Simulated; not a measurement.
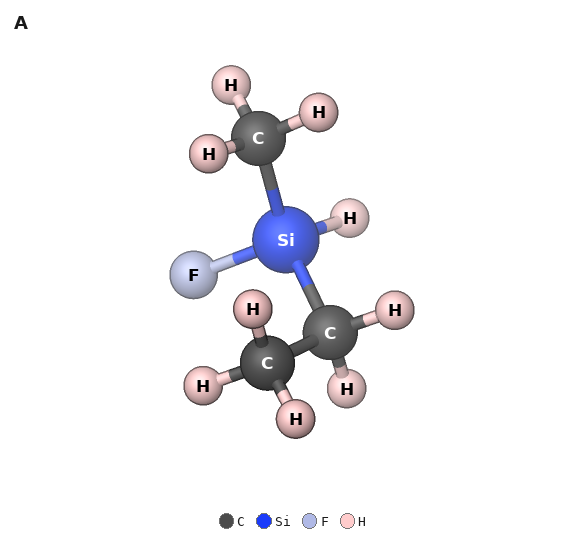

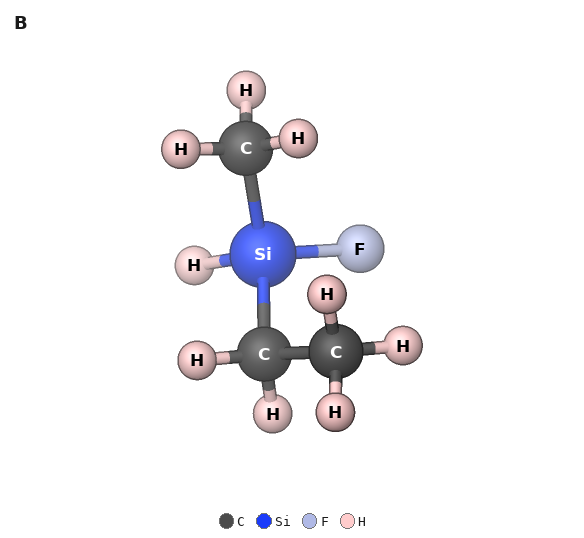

Distant atoms are faded towards the background colour. Computed geometry: PBE-D4/def2-SVP optimisation. No frequency run is at hand to confirm it as a minimum.

Q: How are A and B related: the same structure turned, mirror images, conformers, diastereomers or constitutional isomers?

A: They are enantiomers, mirror images that no rotation superimposes: A is CC[Si@H](C)F (S), B is CC[Si@@H](C)F (R). Their energies are equal.

The calculation behind this (14 atoms in its input) took 2.9 s on 4 threads of AMD EPYC 9R45. The host was shared with other jobs. The program was a development build.
